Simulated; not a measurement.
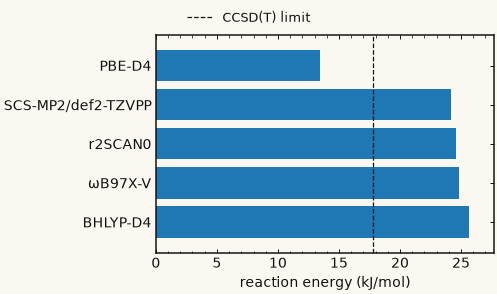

Electronic reaction energy of SiH₂O₂Br₂ (O[Si](O)(Br)Br) + HBr (Br) → SiHOBr₃ (O[Si](Br)(Br)Br) + H₂O (O) (SMILES in brackets) at several levels (functionals in def2-TZVPP unless a basis is named), isolated molecules at PBE0-D4 triple-zeta geometries, minima by their frequencies, no zero-point or thermal terms. The line is frozen-core CCSD(T) at the basis limit (MP2 extrapolated from triple and quadruple zeta, plus CCSD(T) less MP2 in a smaller set). No dispersion term is added to r2SCAN0. The distance of SCS-MP2/def2-TZVPP to the limit includes basis error. The limit lies 8.7 kJ/mol from CCSD(T)/def2-TZVPP, so the line itself is uncertain by a part of that.

What do zero-point energy and temperature add?

Zero-point change 6.0 kJ/mol; at 298.15 K and 1 bar the CCSD(T) limit plus thermal terms gives an enthalpy of reaction of 25.2 and a free energy of 23.9 kJ/mol (harmonic PBE0-D4 modes, ideal gas).

What range do the values span, the line included?

From 13.5 kJ/mol (PBE-D4) to 25.7 kJ/mol (BHLYP-D4).

Caveats: no scalar relativity up to krypton; outer-core shells are correlated without core-valence functions, which makes the correlated values less sure.
